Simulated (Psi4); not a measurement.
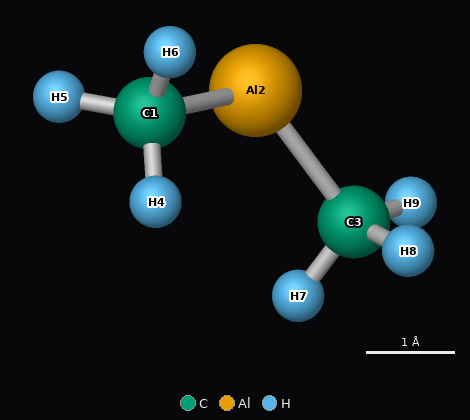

The input geometry (ball-and-stick view, seen at a tilt; atoms are numbered from 1 in the order of the input). Sticks mark near contacts.

## Run report: C₂H₆Al, property calculation

C₂H₆Al, multiplicity 2, SMILES [CH3][Al][CH3], computed with wB97M-V/def2-TZVP, UKS (Psi4 1.11).

The geometry comes from this level: PBE0-D4/def2-TZVP.

Input file (calc.inp)
```
memory 1600 MB

molecule geom {
  0 2
  C     -1.53200097     2.13652436    -1.77917715
  Al     1.38138980     1.33320178     0.40043297
  C      1.65785673    -2.10024161     1.80997968
  H     -2.77374001     0.49983256    -2.02011723
  H     -0.91065902     2.76070090    -3.65076190
  H     -2.64845116     3.68496594    -0.98209067
  H      1.72966632    -3.47369456     0.25964837
  H     -0.04119603    -2.52826458     2.91679227
  H      3.30456407    -2.40051910     3.01297933
  units bohr
  symmetry c1
}

set reference uks
set puream true
set scf_type pk
set dft_radial_points 25
set dft_spherical_points 50
set maxiter 100

result, w = energy('wb97m-v/def2-TZVP', return_wfn=True)
oeprop(w, 'DIPOLE', 'QUADRUPOLE', 'MULLIKEN_CHARGES', 'LOWDIN_CHARGES')
```

Run on 1 thread of AMD EPYC (Zen 5), 16 GiB of memory available, shared host.

Command:
```bash
psi4 -i calc.inp -o calc.out -n 1
```

Output
```
Psi4 1.11 release

   => Loading Basis Set <=

    Name: DEF2-TZVP
    Role: ORBITAL
    Keyword: BASIS

         ---------------------------------------------------------
                                   SCF
                              UKS Reference
                        1 Threads,   1525 MiB Core
         ---------------------------------------------------------

  ==> Geometry <==

    Molecular point group: c1
    Full point group: C1

    Geometry (in Bohr), charge = 0, multiplicity = 2:

       Center              X                  Y                   Z               Mass
    ------------   -----------------  -----------------  -----------------  -----------------
         C           -2.188374514864     1.523868313328    -1.966921049340    12.000000000000
         AL           0.725016255136     0.720545733328     0.212689070660    26.981538530000
         C            1.001483185136    -2.712897656672     1.622235780660    12.000000000000
         H           -3.430113554864    -0.112823486672    -2.207861129340     1.007825032230
         H           -1.567032564864     2.148044853328    -3.838505799340     1.007825032230
         H           -3.304824704864     3.072309893328    -1.169834569340     1.007825032230
         H            1.073292775136    -4.086350606672     0.071904470660     1.007825032230
         H           -0.697569574864    -3.140920626672     2.729048370660     1.007825032230
         H            2.648190525136    -3.013175146672     2.825235430660     1.007825032230

  Running in c1 symmetry.

  Rotational constants: A =      0.79352  B =      0.17238  C =      0.14944 [cm^-1]
  Rotational constants: A =  23789.08606  B =   5167.87198  C =   4480.17148 [MHz]
  Nuclear repulsion =   88.857473569738161

  Charge       = 0
  Multiplicity = 2
  Electrons    = 31
  Nalpha       = 16
  Nbeta        = 15

  ==> Algorithm <==

  SCF Algorithm Type is PK.
  DIIS enabled.
  MOM disabled.
  Fractional occupation disabled.
  Guess Type is SAD.
  Energy threshold   = 1.00e-06
  Density threshold  = 1.00e-06
  Integral threshold = 1.00e-12

  ==> Primary Basis <==

  Basis Set: DEF2-TZVP
    Blend: DEF2-TZVP
    Number of shells: 59
    Number of basis functions: 135
    Number of Cartesian functions: 150
    Spherical Harmonics?: true
    Max angular momentum: 3

  ==> DFT Potential <==

   => LibXC <=

    Version 7.1.2

   => Composite Functional: WB97M-V <=

    wB97M-V Hyb-GGA Exchange-Correlation Functional

    Deriv               =              1
    GGA                 =           TRUE
    Meta                =           TRUE

    Exchange Hybrid     =           TRUE
    MP2 Hybrid          =          FALSE

   => Exchange-Correlation Functionals <=

    1.0000   wB97M-V exchange-correlation functional

   => Exact (HF) Exchange <=

    0.8500            HF,LR [omega = 0.3000]
    0.1500               HF

   => LibXC Density Thresholds  <==

    XC_HYB_MGGA_XC_WB97M_V:  1.00E-13

   => VV10 Non-Local Parameters <=

    VV10 B              =     6.0000E+00
    VV10 C              =     1.0000E-02

   => Molecular Quadrature <=

    Radial Scheme          =       TREUTLER
    Pruning Scheme         =           NONE
    Nuclear Scheme         =       TREUTLER

    Blocking Scheme        =         OCTREE
    BS radius alpha        =              1
    Pruning alpha          =              1
    Radial Points          =             25
    Spherical Points       =             50
    Total Points           =          10998
    Total Blocks           =            123
    Max Points             =            243
    Max Functions          =            134
    Weights Tolerance      =       1.00E-15

  ==> Integral Setup <==

  Using integral reordering PK algorithm.
  Sizing the integral batches needed.
  Building batch lookup table.
   Calculation information:
      Number of atoms:                   9
      Number of AO shells:              59
      Number of primitives:            103
      Number of atomic orbitals:       150
      Number of basis functions:       135

      Integral cutoff                 1.00e-12
      Number of threads:                 1

	Batch   1 pq = [       0,    9180] index = [             0,42140790] size =     42140790
  Task number: 2
  Buffer size: 31084182
  Buffer per thread: 2
  We computed 1404034 shell quartets total.
  Whereas there are 1567335 unique shell quartets.

  Computing range-separated integrals for PK
  wK Task number: 1
  wK Buffer size: 62168364
  wK Buffer per thread: 1
  We computed 1379573 wK shell quartets total.
  Whereas there are 1567335 wK unique shell quartets.

  ==> DiskJK: Disk-Based J/K Matrices <==

    J tasked:                  Yes
    K tasked:                  Yes
    wK tasked:                 Yes
    Omega:               3.000E-01
    Memory [MiB]:             1054
    Schwarz Cutoff:          1E-12

  Cached 100.0% of DFT collocation blocks in 0.088 [GiB].

  Minimum eigenvalue in the overlap matrix is 1.5913943102E-03.
  Reciprocal condition number of the overlap matrix is 2.2336981324E-04.
    Using symmetric orthogonalization.

  ==> Pre-Iterations <==

  SCF Guess: Superposition of Atomic Densities via on-the-fly atomic UHF (no occupation information).

   -------------------------
    Irrep   Nso     Nmo
   -------------------------
     A        135     135
   -------------------------
    Total     135     135
   -------------------------

  ==> Iterations <==

                        Total Energy        Delta E     RMS |[F,P]|

   @UKS iter SAD:  -321.28188466113505   -3.21282e+02   0.00000e+00
   @UKS iter   1:  -321.81886322146022   -5.36979e-01   6.28202e-03 ADIIS/DIIS
   @UKS iter   2:  -321.95121047928836   -1.32347e-01   4.80273e-03 ADIIS/DIIS
   @UKS iter   3:  -322.17255347634682   -2.21343e-01   2.84930e-04 ADIIS/DIIS
   @UKS iter   4:  -322.17370857537105   -1.15510e-03   9.52215e-05 DIIS
   @UKS iter   5:  -322.17383385136509   -1.25276e-04   2.11865e-05 DIIS
   @UKS iter   6:  -322.17385032479535   -1.64734e-05   5.08382e-06 DIIS
   @UKS iter   7:  -322.17385178530333   -1.46051e-06   1.68030e-06 DIIS
   @UKS iter   8:  -322.17385191960261   -1.34299e-07   6.34318e-07 DIIS
  Energy and wave function converged.

  ==> Post-Iterations <==

   Electrons on quadrature grid:
      Nalpha   =   16.0013270807 ; deviation = 1.327e-03
      Nbeta    =   15.0010659931 ; deviation = 1.066e-03
      Ntotal   =   31.0023930738 ; deviation = 2.393e-03

   @Spin Contamination Metric:   1.052119452E-03
   @S^2 Expected:                7.500000000E-01
   @S^2 Observed:                7.510521195E-01
   @S   Expected:                5.000000000E-01
   @S   Observed:                5.000000000E-01

    Orbital Energies [Eh]
    ---------------------

    Alpha Occupied:

       1A    -56.297547     2A    -10.310250     3A    -10.309471
       4A     -4.273912     5A     -2.790560     6A     -2.788254
       7A     -2.782036     8A     -0.797711     9A     -0.786531
      10A     -0.499197    11A     -0.493801    12A     -0.485892
      13A     -0.485846    14A     -0.469491    15A     -0.370627
      16A     -0.241456

    Alpha Virtual:

      17A      0.020109    18A      0.078133    19A      0.086586
      20A      0.153008    21A      0.166933    22A      0.168206
      23A      0.171618    24A      0.190910    25A      0.195464
      26A      0.234065    27A      0.248127    28A      0.252380
      29A      0.265996    30A      0.285043    31A      0.291419
      32A      0.303351    33A      0.315595    34A      0.332485
      35A      0.341275    36A      0.363259    37A      0.369166
      38A      0.370245    39A      0.446816    40A      0.485971
      41A      0.501419    42A      0.534756    43A      0.540438
      44A      0.547017    45A      0.552440    46A      0.585317
      47A      0.689815    48A      0.705525    49A      0.743101
      50A      0.762519    51A      0.780012    52A      0.804249
      53A      0.814914    54A      0.828415    55A      0.839357
      56A      0.853035    57A      0.866127    58A      0.867249
      59A      0.935241    60A      1.027789    61A      1.031389
      62A      1.032549    63A      1.084078    64A      1.094990
      65A      1.162113    66A      1.169949    67A      1.218509
      68A      1.226980    69A      1.259007    70A      1.294394
      71A      1.565887    72A      1.585004    73A      1.630800
      74A      1.636535    75A      1.659575    76A      1.670709
      77A      1.677292    78A      1.684044    79A      1.895525
      80A      1.907878    81A      1.966210    82A      1.988293
      83A      2.012240    84A      2.061564    85A      2.079128
      86A      2.104274    87A      2.128387    88A      2.149363
      89A      2.221372    90A      2.289432    91A      2.302879
      92A      2.335596    93A      2.362857    94A      2.410063
      95A      2.443550    96A      2.462610    97A      2.464958
      98A      2.478860    99A      2.649244   100A      2.657953
     101A      2.666350   102A      2.684320   103A      2.707846
     104A      2.933460   105A      2.942671   106A      3.176380
     107A      3.193853   108A      3.205632   109A      3.209607
     110A      3.230951   111A      3.247356   112A      3.310587
     113A      3.325013   114A      3.344684   115A      3.388347
     116A      3.399488   117A      3.405164   118A      3.582600
     119A      3.598733   120A      3.610458   121A      3.622080
     122A      3.622415   123A      3.653152   124A      4.244268
     125A      4.260471   126A      4.270823   127A      4.274645
     128A      4.368528   129A      4.382665   130A      7.821723
     131A      9.389666   132A      9.499264   133A      9.752472
     134A     22.462056   135A     22.468589

    Beta Occupied:

       1A    -56.295125     2A    -10.308072     3A    -10.307355
       4A     -4.270608     5A     -2.788244     6A     -2.780681
       7A     -2.780107     8A     -0.793504     9A     -0.783158
      10A     -0.496704    11A     -0.491872    12A     -0.484211
      13A     -0.482304    14A     -0.450647    15A     -0.356852

    Beta Virtual:

      16A     -0.007752    17A      0.030822    18A      0.082618
      19A      0.091706    20A      0.161393    21A      0.169837
      22A      0.170373    23A      0.172498    24A      0.199133
      25A      0.202404    26A      0.238977    27A      0.257240
      28A      0.264655    29A      0.273252    30A      0.301044
      31A      0.302507    32A      0.308540    33A      0.322219
      34A      0.334862    35A      0.351538    36A      0.369273
      37A      0.371625    38A      0.383548    39A      0.452503
      40A      0.488803    41A      0.508109    42A      0.538015
      43A      0.546324    44A      0.549719    45A      0.556191
      46A      0.597706    47A      0.693205    48A      0.708682
      49A      0.757267    50A      0.778114    51A      0.791504
      52A      0.824477    53A      0.831103    54A      0.861329
      55A      0.862158    56A      0.884880    57A      0.900829
      58A      0.905870    59A      0.945421    60A      1.036446
      61A      1.039583    62A      1.054645    63A      1.091790
      64A      1.118865    65A      1.169078    66A      1.183088
      67A      1.234223    68A      1.242956    69A      1.272222
      70A      1.324804    71A      1.568256    72A      1.587169
      73A      1.632943    74A      1.638179    75A      1.663133
      76A      1.675097    77A      1.681471    78A      1.689299
      79A      1.906420    80A      1.912077    81A      1.971376
      82A      1.998037    83A      2.014359    84A      2.072820
      85A      2.086891    86A      2.128221    87A      2.135371
      88A      2.164555    89A      2.227072    90A      2.295826
      91A      2.310624    92A      2.342184    93A      2.367584
      94A      2.419159    95A      2.445941    96A      2.466937
      97A      2.467858    98A      2.483051    99A      2.652272
     100A      2.660630   101A      2.669798   102A      2.688967
     103A      2.721563   104A      2.938666   105A      2.947951
     106A      3.183658   107A      3.199792   108A      3.213093
     109A      3.217254   110A      3.238433   111A      3.255777
     112A      3.316414   113A      3.329897   114A      3.349614
     115A      3.397202   116A      3.403595   117A      3.409642
     118A      3.588788   119A      3.604261   120A      3.616761
     121A      3.627609   122A      3.629042   123A      3.659887
     124A      4.252686   125A      4.268274   126A      4.277143
     127A      4.281013   128A      4.375247   129A      4.389443
     130A      7.827499   131A      9.392705   132A      9.527748
     133A      9.752416   134A     22.464747   135A     22.471213

    Final Occupation by Irrep:
              A
    DOCC [    15 ]
    SOCC [     1 ]
    NA   [    16 ]
    NB   [    15 ]

  @UKS Final Energy:  -322.17385191960261

   => Energetics <=

    Nuclear Repulsion Energy =             88.8574735697381612
    One-Electron Energy =                -619.6407003670345830
    Two-Electron Energy =                 231.5579707190093757
    DFT Exchange-Correlation Energy =     -23.0748508733345297
    Empirical Dispersion Energy =           0.0000000000000000
    VV10 Nonlocal Energy =                  0.1262550320189529
    Total Energy =                       -322.1738519196025550

  UHF NO Occupations:
  HONO-2 :   14  A 1.9998482
  HONO-1 :   15  A 1.9996731
  HONO-0 :   16  A 1.0000000
  LUNO+0 :   17  A 0.0003269
  LUNO+1 :   18  A 0.0001518
  LUNO+2 :   19  A 0.0000160
  LUNO+3 :   20  A 0.0000104

Computation Completed

Properties will be evaluated at   0.000000,   0.000000,   0.000000 [a0]

Properties computed using the SCF density matrix

 Multipole Moments:

 ------------------------------------------------------------------------------------
     Multipole            Electronic (a.u.)      Nuclear  (a.u.)        Total (a.u.)
 ------------------------------------------------------------------------------------

 L = 1.  Multiply by 2.5417464519 to convert [e a0] to [Debye]
 Dipole X            :          2.9163694           -2.9741938           -0.0578243
 Dipole Y            :          2.8475452           -2.8999966           -0.0524514
 Dipole Z            :          0.8740612           -0.8931669           -0.0191057
 Magnitude           :                                                    0.0803731

 ------------------------------------------------------------------------------------

	total time  =         74 seconds =       1.23 minutes

Properties will be evaluated at   0.000000,   0.000000,   0.000000 [a0]
OEProp: No title given, name of density matrix used for the following properties is 'SCF alpha density'

 Multipole Moments:

 ------------------------------------------------------------------------------------
     Multipole            Electronic (a.u.)      Nuclear  (a.u.)        Total (a.u.)
 ------------------------------------------------------------------------------------

 L = 1.  Multiply by 2.5417464519 to convert [e a0] to [Debye]
 Dipole X            :          2.9163694           -2.9741938           -0.0578243
 Dipole Y            :          2.8475452           -2.8999966           -0.0524514
 Dipole Z            :          0.8740612           -0.8931669           -0.0191057
 Magnitude           :                                                    0.0803731

 L = 2.  Multiply by 1.3450342976 to convert [e a0^2] to [Debye ang]
 Quadrupole XX       :        -96.9547717           75.3797511          -21.5750206
 Quadrupole XY       :         52.4369116          -52.8258063           -0.3888947
 Quadrupole XZ       :        -62.1653658           60.6882613           -1.4771045
 Quadrupole YY       :       -136.7841391          114.5501320          -22.2340071
 Quadrupole YZ       :         72.2440228          -71.3662100            0.8778128
 Quadrupole ZZ       :        -96.3648081           76.0027613          -20.3620468
 Traceless XX        :         13.0798013          -13.2644637           -0.1846625
 Traceless YY        :        -26.7495661           25.9059172           -0.8436489
 Traceless ZZ        :         13.6697648          -12.6414535            1.0283114

 ------------------------------------------------------------------------------------
  Mulliken Charges: (a.u.)
   Center  Symbol    Alpha    Beta     Spin     Total
       1     C     3.28826  3.23558  0.05268 -0.52384
       2    AL     6.75238  5.89524  0.85713  0.35238
       3     C     3.29874  3.24426  0.05449 -0.54300
       4     H     0.44821  0.43447  0.01374  0.11733
       5     H     0.44354  0.44171  0.00183  0.11475
       6     H     0.44364  0.44173  0.00191  0.11463
       7     H     0.44254  0.43389  0.00865  0.12358
       8     H     0.44277  0.43393  0.00884  0.12330
       9     H     0.43992  0.43919  0.00073  0.12088

   Total alpha = 16.00000, Total beta = 15.00000, Total charge =  0.00000

  Lowdin Charges: (a.u.)
   Center  Symbol    Alpha    Beta     Spin     Total
       1     C     3.29682  3.21592  0.08090 -0.51275
       2    AL     6.77276  5.97271  0.80004  0.25453
       3     C     3.29814  3.21606  0.08207 -0.51420
       4     H     0.44359  0.42985  0.01374  0.12656
       5     H     0.43684  0.43427  0.00256  0.12889
       6     H     0.43677  0.43419  0.00258  0.12903
       7     H     0.43770  0.43013  0.00757  0.13217
       8     H     0.43789  0.43011  0.00778  0.13200
       9     H     0.43949  0.43674  0.00275  0.12377

  Total alpha = 16.00000, Total beta = 15.00000, Total charge =  0.00000

    Psi4 run time: 0:01:13.93
```

Results in brief

- outcome: converged
- total energy: −322.173852 hartree
- basis functions: 135
- ⟨S²⟩: 0.751
- dipole moment: 0.20 D
- wall time: 75 s
- peak memory: 1.1 GiB

Notes

Settings noted for this run: grid set to [25, 50] (from [15, 26]). These settings are looser than, or depart from, a standard set-up, so the numbers are not reference values for this system.
